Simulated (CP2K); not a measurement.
# C2H6B (SMILES [CH2]BC): GFN1-xTB

Aim: the vertical electron affinity of C2H6B at GFN1-xTB, from 2 runs. 

The results are computed with CP2K 2026.2.

2 further runs of the same task are left out: 1 that didn't finish, 1 set aside as unsound or not needed.

## 1. Starting point

The species is C2H6B (9 atoms), meant as a doublet with charge 0. As SMILES, `[CH2]BC`. Geometry: relaxed at PBE0-D4/def2-TZVP. This is one conformer, not always the lowest.

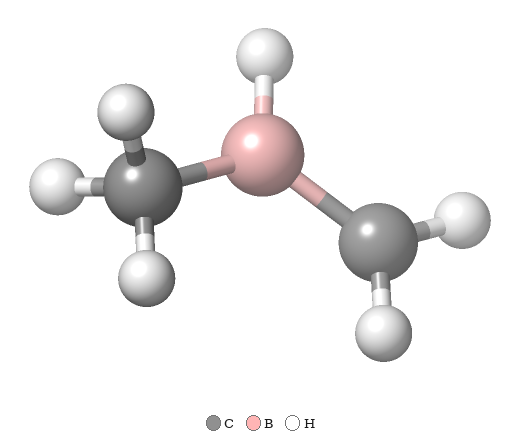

The structure, seen from a chosen angle (carbon grey, boron pink, hydrogen white).

## 2. A single-point energy at GFN1-xTB

File run.inp:

```
&GLOBAL
    PROJECT run
    RUN_TYPE ENERGY
    PRINT_LEVEL MEDIUM
&END GLOBAL
&FORCE_EVAL
    METHOD QUICKSTEP
    &DFT
        MULTIPLICITY 2
        SPIN_POLARIZED T
        &QS
            METHOD XTB
            EPS_DEFAULT 1.0E-10
            &XTB
                GFN_TYPE 1
                CHECK_ATOMIC_CHARGES F
            &END XTB
        &END QS
        &POISSON
            PERIODIC NONE
            POISSON_SOLVER ANALYTIC
        &END POISSON
        &SCF
            SCF_GUESS ATOMIC
            EPS_SCF 1.0E-07
            MAX_SCF 100
            &DIAGONALIZATION
                ALGORITHM STANDARD
            &END DIAGONALIZATION
            &MIXING
                METHOD BROYDEN_MIXING
                ALPHA 0.4
                NBUFFER 8
            &END MIXING
        &END SCF
        &PRINT
            &MOMENTS
                PERIODIC F
                REFERENCE COM
                MAX_MOMENT 1
            &END MOMENTS
            &MO ON
                ENERGIES T
                OCCUPATION_NUMBERS T
                NDIGITS 6
                &EACH
                    QS_SCF 0
                &END EACH
                ADD_LAST NUMERIC
            &END MO
            &HIRSHFELD OFF
            &END HIRSHFELD
        &END PRINT
    &END DFT
    &SUBSYS
        &CELL
            ABC 11 11.4 11.2
            PERIODIC NONE
        &END CELL
        &COORD
            C     -0.840100     0.743300    -1.023500
            B      0.191800     0.540800     0.089100
            C      0.525000    -0.860100     0.691800
            H     -1.406600    -0.078400    -1.457800
            H     -1.074500     1.714900    -1.450600
            H      0.769100     1.506600     0.513000
            H     -0.036500    -1.695300     0.267500
            H      1.596100    -1.069200     0.576400
            H      0.364200    -0.849200     1.777100
        &END COORD
        &TOPOLOGY
            &CENTER_COORDINATES
            &END CENTER_COORDINATES
        &END TOPOLOGY
    &END SUBSYS
&END FORCE_EVAL
```

Started as:

```
$ OMP_NUM_THREADS=1 cp2k.psmp run.inp > run.out
```

The log of the run:

```text
CP2K| version string:                                       CP2K version 2026.2
[...]
 GLOBAL| Method name                                                        CP2K
[...]
 GLOBAL| Run type                                                         ENERGY
[...]
                             - Atoms:                                          9
[...]
                             - Spherical basis functions:                     24
[...]
 Number of electrons:                                                          9
[...]
     1 NoMix/Diag. 0.40E+00    0.0     0.04623533        -8.7859594369 -8.79E+00
[...]
    33 Broy./Diag. 0.40E+00    0.0     0.00000008        -8.7877493947 -5.50E-08
  *** SCF run converged in    33 steps ***
[...]
 TB_DIPOLE| Moment [Debye]         -0.41325174      -0.15341257      -0.40544693
 TB_DIPOLE| Derivative [a.u.]       0.00000000       0.00000000       0.00000000
[...]
 ENERGY| Total FORCE_EVAL ( QS ) energy [hartree]             -8.787749394678825
[...]
```

It took 0.3 s on 1 thread of Arm Neoverse V2, shared host.

## 3. The singlet anion at the same level

File run.inp:

```
&GLOBAL
 PROJECT run
 RUN_TYPE ENERGY
 PRINT_LEVEL MEDIUM
&END GLOBAL

&FORCE_EVAL
 METHOD QS
 &DFT
  CHARGE -1
  MULTIPLICITY 1
  &QS
   METHOD XTB
   EPS_DEFAULT 1.0E-10
   &XTB
    GFN_TYPE 1
    CHECK_ATOMIC_CHARGES F
   &END XTB
  &END QS
  &POISSON
   PERIODIC NONE
   POISSON_SOLVER ANALYTIC
  &END POISSON
  &SCF
   SCF_GUESS ATOMIC
   EPS_SCF 1.0E-07
   MAX_SCF 100
   &DIAGONALIZATION
    ALGORITHM STANDARD
   &END DIAGONALIZATION
   &MIXING
    METHOD BROYDEN_MIXING
    ALPHA 0.4
    NBUFFER 8
   &END MIXING
  &END SCF
  &PRINT
   &MOMENTS
    PERIODIC F
    REFERENCE COM
    MAX_MOMENT 1
   &END MOMENTS
   &MO ON
    ENERGIES T
    OCCUPATION_NUMBERS T
    NDIGITS 6
    &EACH
     QS_SCF 0
    &END EACH
    ADD_LAST NUMERIC
   &END MO
   &HIRSHFELD OFF
   &END HIRSHFELD
  &END PRINT
 &END DFT
 &SUBSYS
  &CELL
   ABC [angstrom] 11 11.4 11.2
   PERIODIC NONE
  &END CELL
  &COORD
   C     -0.840100     0.743300    -1.023500
   B      0.191800     0.540800     0.089100
   C      0.525000    -0.860100     0.691800
   H     -1.406600    -0.078400    -1.457800
   H     -1.074500     1.714900    -1.450600
   H      0.769100     1.506600     0.513000
   H     -0.036500    -1.695300     0.267500
   H      1.596100    -1.069200     0.576400
   H      0.364200    -0.849200     1.777100
  &END COORD
  &TOPOLOGY
   &CENTER_COORDINATES
   &END CENTER_COORDINATES
  &END TOPOLOGY
 &END SUBSYS
&END FORCE_EVAL
```

Started as:

```
$ OMP_NUM_THREADS=1 cp2k.psmp -i run.inp > run.out 2>&1
```

The log of the run:

```text
CP2K| version string:                                       CP2K version 2026.2
[...]
 GLOBAL| Method name                                                        CP2K
[...]
 GLOBAL| Run type                                                         ENERGY
[...]
                             - Atoms:                                          9
[...]
                             - Spherical basis functions:                     24
[...]
 Number of electrons:                                                         18
[...]
     1 NoMix/Diag. 0.40E+00    0.0     0.18201223        -9.0255308016 -9.03E+00
[...]
    45 Broy./Diag. 0.40E+00    0.0     0.00000007        -9.0432911722 -2.37E-08
  *** SCF run converged in    45 steps ***
[...]
 TB_DIPOLE| Moment [Debye]          0.71036998      -1.77533959       1.06470202
 TB_DIPOLE| Derivative [a.u.]       0.00000000       0.00000000       0.00000000
[...]
 ENERGY| Total FORCE_EVAL ( QS ) energy [hartree]             -9.043291172182713
[...]
```

Wall time 0.28 s (1 thread of Arm Neoverse V2, shared host).

## 4. What came out

Level: GFN1-xTB.

| quantity | value |
| --- | --- |
| doublet C2H6B: total energy | -8.78775 Eh |
| doublet C2H6B: dipole moment (from atomic charges alone) | 0.60 D |
| doublet C2H6B: HOMO energy (highest over α and β) | -10.93 eV |
| doublet C2H6B: dispersion energy | -5.06 kJ/mol |
| singlet anion: total energy | -9.04329 Eh |
| singlet anion: HOMO energy | -3.07 eV |
| singlet anion: dispersion energy | -5.06 kJ/mol |
| vertical electron affinity (to the singlet anion) | 6.954 eV |

**Reading.** At fixed nuclei the extra electron is bound by 6.95 eV (671 kJ/mol). A minimal valence basis can't be trusted even for the sign of an electron affinity. xTB total energies overstate such differences by several eV unless an empirical shift is taken off; none is applied here. The dipole (doublet C2H6B) comes from point charges on the atoms alone, without atomic dipoles, so it is partial.
